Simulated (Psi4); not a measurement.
**SrO (SMILES [O][Sr]) at wB97X-D/def2-SVPD (core potential, sweep point 2)**

What is the vertical electron affinity of SrO at wB97X-D/def2-SVPD (core potential, sweep point 2)? 

The results are computed with Psi4 1.11.

## Step 1: Starting point

The species is SrO (2 atoms), meant as a singlet with charge 0. As SMILES, `[O][Sr]`. The shape comes from GFN2-xTB, which is rough for such elements, and wasn't checked as a minimum.

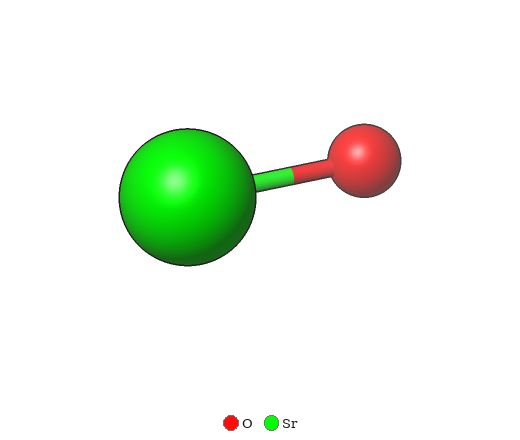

The structure, seen from a chosen angle (oxygen red, strontium green).

## Step 2: A single-point energy at wB97X-D/def2-SVPD (core potential, sweep point 2)

calc.py reads:

```python
import psi4

psi4.set_memory('1600 MB')
psi4.set_num_threads(1)
psi4.set_output_file('osr.out', False)

molecule = psi4.geometry("""
O      0.00000000     0.00000000     0.00000000
Sr     0.00000000     0.00000000     3.78544268
units bohr
symmetry c1
""")

psi4.set_options({
    'basis': 'def2-SVPD',
    'puream': True,
    'scf_type': 'pk',
    'dft_radial_points': 99,
    'dft_spherical_points': 590,
})

e, wfn = psi4.energy('wb97x-d', return_wfn=True)
print('E =', round(e, 9))
for k, v in sorted(psi4.core.scalar_variables().items()):
    print(f'{k:45s} {v:18.10f}')
```

Launch:

```
$ python calc.py
```

osr.out, cut to the lines that bear on the results:

```text
[...]
    !!!  WARNING: ECP capability is in beta. Please check occupations closely.  !!!
[...]
  Running in c1 symmetry.
[...]
  Nuclear repulsion =   21.133591699240839
[...]
  Multiplicity = 1
[...]
  Nalpha       = 9
  Nbeta        = 9
[...]
    Number of basis functions: 49
[...]
   @RKS iter   1:  -105.22095316268950    1.12534e-01   2.22042e-02 ADIIS/DIIS
[...]
   @RKS iter  11:  -105.81907845178772   -2.06201e-08   3.25198e-07 DIIS
[...]
    Orbital Energies [Eh]
    ---------------------
    Doubly Occupied:
       1A    -19.090068     2A     -1.645561     3A     -0.954936
       4A     -0.930322     5A     -0.930322     6A     -0.753494
       7A     -0.238345     8A     -0.238345     9A     -0.230652
[...]
  @RKS Final Energy:  -105.81907845178772
   => Energetics <=
    Nuclear Repulsion Energy =             21.1335916992408386
    One-Electron Energy =                -198.0454193205102058
    Two-Electron Energy =                  79.8415698259981355
    DFT Exchange-Correlation Energy =      -8.7487902997683005
    Empirical Dispersion Energy =          -0.0000303567481903
    VV10 Nonlocal Energy =                  0.0000000000000000
    Total Energy =                       -105.8190784517877177
[...]
 Multipole Moments:
 ------------------------------------------------------------------------------------
     Multipole            Electronic (a.u.)      Nuclear  (a.u.)        Total (a.u.)
 ------------------------------------------------------------------------------------
 L = 1.  Multiply by 2.5417464519 to convert [e a0] to [Debye]
 Dipole X            :          0.0000000            0.0000000            0.0000000
 Dipole Y            :          0.0000000            0.0000000            0.0000000
 Dipole Z            :         23.7553410          -19.7940760            3.9612649
 Magnitude           :                                                    3.9612649
[...]
```

Standard output:

```text
E = -105.819078452
CURRENT ENERGY                                   -105.8190784518
CURRENT REFERENCE ENERGY                         -105.8190784518
DD SOLVATION ENERGY                                 0.0000000000
DFT FUNCTIONAL TOTAL ENERGY                      -105.8190480950
DFT TOTAL ENERGY                                 -105.8190784518
DFT VV10 ENERGY                                     0.0000000000
DFT XC ENERGY                                      -8.7487902998
DISPERSION CORRECTION ENERGY                       -0.0000303567
GRID ELECTRONS ALPHA                                8.9999995821
GRID ELECTRONS BETA                                 8.9999995821
GRID ELECTRONS TOTAL                               17.9999991641
NUCLEAR REPULSION ENERGY                           21.1335916992
ONE-ELECTRON ENERGY                              -198.0454193205
PCM POLARIZATION ENERGY                             0.0000000000
PE ENERGY                                           0.0000000000
SCF ITERATION ENERGY                             -105.8190784518
SCF ITERATIONS                                     11.0000000000
SCF TOTAL ENERGY                                 -105.8190784518
TWO-ELECTRON ENERGY                                79.8415698260
WB97X-D DISPERSION CORRECTION ENERGY               -0.0000303567
XC GRID RADIAL POINTS                              99.0000000000
XC GRID SPHERICAL POINTS                          590.0000000000
XC GRID TOTAL POINTS                           112475.0000000000
```

Wall time 6.9 s (1 thread of AMD EPYC 7R43 (Zen 3), shared host); peak memory 0.35 GiB.

## Step 3: The doublet anion, same level

job.py reads:

```python
import psi4

psi4.set_memory('1600 MB')
psi4.set_num_threads(1)
psi4.set_output_file('run.log', False)

geom = psi4.geometry("""
-1 2
O      0.00000000     0.00000000     0.00000000
Sr     0.00000000     0.00000000     3.78544268
units au
symmetry c1
""")

psi4.set_options({
    'basis': 'def2-SVPD',
    'reference': 'uks',
    'puream': True,
    'scf_type': 'pk',
    'dft_radial_points': 99,
    'dft_spherical_points': 590,
    'maxiter': 100,
})

e_tot = psi4.energy('wb97x-d')
print('E =', round(e_tot, 9))
```

Launch:

```
$ python job.py
```

run.log, cut to the lines that bear on the results:

```text
[...]
    !!!  WARNING: ECP capability is in beta. Please check occupations closely.  !!!
[...]
  Running in c1 symmetry.
[...]
  Nuclear repulsion =   21.133591699240839
[...]
  Multiplicity = 2
[...]
  Nalpha       = 10
  Nbeta        = 9
[...]
    Number of basis functions: 49
[...]
   @UKS iter   1:  -105.21077813135349    1.22709e-01   2.25322e-02 ADIIS/DIIS
[...]
   @UKS iter  13:  -105.84271364533687   -9.37261e-08   7.45571e-07 DIIS
[...]
   @S^2 Observed:                7.522935756E-01
[...]
    Orbital Energies [Eh]
    ---------------------
    Alpha Occupied:
       1A    -18.934339     2A     -1.472393     3A     -0.786264
       4A     -0.757134     5A     -0.757134     6A     -0.596994
       7A     -0.087636     8A     -0.087636     9A     -0.081909
      10A     -0.028067
    Alpha Virtual:
      11A      0.115309    12A      0.115309    13A      0.133768
      14A      0.184979    15A      0.184979    16A      0.192723
      17A      0.204501    18A      0.204501    19A      0.236827
      20A      0.236827    21A      0.247029    22A      0.273554
      23A      0.324170    24A      0.324170    25A      0.360653
[...]
  @UKS Final Energy:  -105.84271364533687
   => Energetics <=
    Nuclear Repulsion Energy =             21.1335916992408386
    One-Electron Energy =                -200.9675559255575479
    Two-Electron Energy =                  82.7678050471900946
    DFT Exchange-Correlation Energy =      -8.7765241094620716
    Empirical Dispersion Energy =          -0.0000303567481903
    VV10 Nonlocal Energy =                  0.0000000000000000
    Total Energy =                       -105.8427136453368718
[...]
 Multipole Moments:
 ------------------------------------------------------------------------------------
     Multipole            Electronic (a.u.)      Nuclear  (a.u.)        Total (a.u.)
 ------------------------------------------------------------------------------------
 L = 1.  Multiply by 2.5417464519 to convert [e a0] to [Debye]
 Dipole X            :         -0.0000002            0.0000000           -0.0000002
 Dipole Y            :         -0.0000003            0.0000000           -0.0000003
 Dipole Z            :         21.0158494          -19.7940760            1.2217733
 Magnitude           :                                                    1.2217733
[...]
```

The script printed:

```text
E = -105.842713645
```

Run time: 9.6 s. Hardware: 1 thread of AMD EPYC 7R43 (Zen 3), shared host; peak memory 0.36 GiB.

## Step 4: What came out

Level: wB97X-D/def2-SVPD (core potential, sweep point 2).

| quantity | value |
| --- | --- |
| singlet SrO: total energy | -105.81908 Eh |
| singlet SrO: dipole moment | 10.07 D |
| singlet SrO: HOMO energy | -6.28 eV |
| singlet SrO: LUMO energy | -0.48 eV |
| singlet SrO: HOMO–LUMO gap | 5.79 eV |
| singlet SrO: dispersion energy | -0.08 kJ/mol |
| doublet anion: total energy | -105.84271 Eh |
| doublet anion: HOMO energy (highest over α and β) | -0.76 eV |
| doublet anion: LUMO energy (lowest over α and β) | 3.14 eV |
| doublet anion: dispersion energy | -0.08 kJ/mol |
| doublet anion: ⟨S²⟩ | 0.752 |
| vertical electron affinity (to the doublet anion) | 0.643 eV |

At fixed nuclei the extra electron is bound by 0.64 eV (62.1 kJ/mol).
